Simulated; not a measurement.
**CmIr$_{2}$: density, localisation and related maps**

Input

```
crystal:
  lattice:
    - [0.0, 3.8129823508, 3.8129823508]
    - [3.8129823508, 0.0, 3.8129823508]
    - [3.8129823508, 3.8129823508, 0.0]
  atoms:
    - { symbol: Cm, position: [0.75, 0.75, 0.75], spin: 7.0, spin_axis: [0.0, 0.0, 1.0] }
    - { symbol: Cm, position: [0.5, 0.5, 0.5], spin: 7.0, spin_axis: [0.0, 0.0, 1.0] }
    - { symbol: Ir, position: [0.125, 0.125, 0.125] }
    - { symbol: Ir, position: [0.625, 0.125, 0.125] }
    - { symbol: Ir, position: [0.125, 0.625, 0.125] }
    - { symbol: Ir, position: [0.125, 0.125, 0.625] }
basis:
  ecutwfc: 420
  ecutrho_ratio: 4
kpoints:
  mp_grid: { grid: [8, 8, 8] }
hamiltonian:
  xc: pbe
scf:
  occupations: { method: gaussian, width: 0.05 }
output:
  forces: true
  stress: true
  eigenvalues: true
  populations: true
  hubbard: { sites: [{ species: Cm, l: f }] }
  dos: { projected: true, de: 0.02 }
  write_density: true
  write_potential: true
  elf: true
  volumetric_format: npy
magnetization:
  noncollinear: true
  spin_orbit: true
```

Command:

```sh
dft run input.yaml --threads 4 --pin off --max-ram 8192MiB --backend cpu --events-out ev --progress --plain --runs-dir out
```

Space group Fd-3m; started from the MgCu2 prototype; the SCF solution may not be the lowest one; no Hubbard U on the f states.

Method: DFT PBE, spin-orbit coupling, plane waves, PAW.

The density is the valence pseudo-density of a PAW calculation; it isn't the true density close to the nuclei.

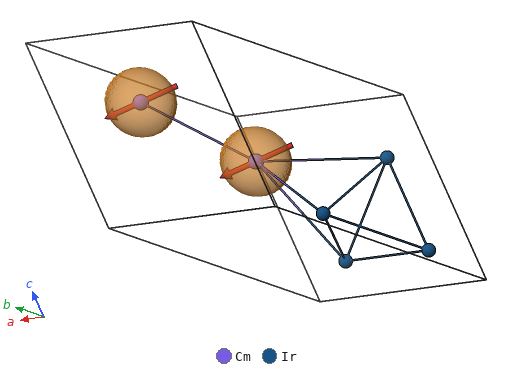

Figure 1. Isosurface of the size of the magnetisation density at 0.6 e/Å³ (orange), with the spin moments of the magnetic sites as arrows; seen at an oblique angle.

### How are the spin moments arranged, and how large are they?

Spin moments: Cm 5.8 μB. All point the same way (ferromagnetic), along [1 1 −1] of the cell.

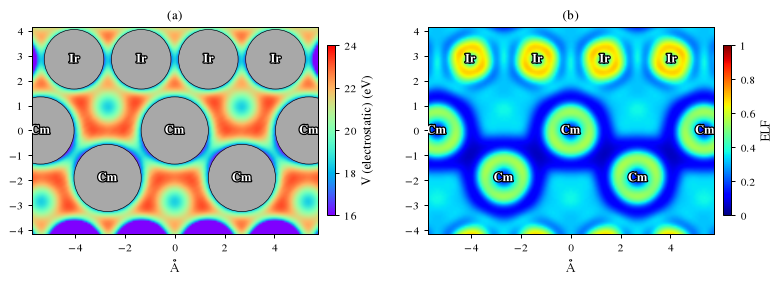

Figure 2. (a) electrostatic potential (local pseudopotential plus Hartree) felt by an electron; (b) electron localisation function on the (11̄0) plane of the calculation cell. Grey discs cover the atomic cores in the potential map.

### What do the fields say about this system?

Atoms in the plane: Cm and Ir.
Ir–Ir (2.70 Å): the ELF is about 0.35 at the midpoint.
Cm–Ir (3.16 Å): the ELF is about 0.20 at the midpoint: no localised pair shows between them.
Cm–Cm (3.30 Å): the ELF is about 0.05 at the midpoint (no localised pair shows between them).
The features right at Cm and Ir lie inside the PAW spheres, where the map follows smoothed inner orbitals and isn't to be read closely.
Outside the cores the potential energy rises away from the atoms and is highest about 1.7 Å from the nearest atoms; its zero is arbitrary.

Timing: a run of the PBE single point with spin-orbit coupling behind this (6 atoms in its input) took 3.4 min on 4 threads of Arm Neoverse V2, with a peak memory of 2.3 GiB. The host was shared with other jobs. The program was a development build.
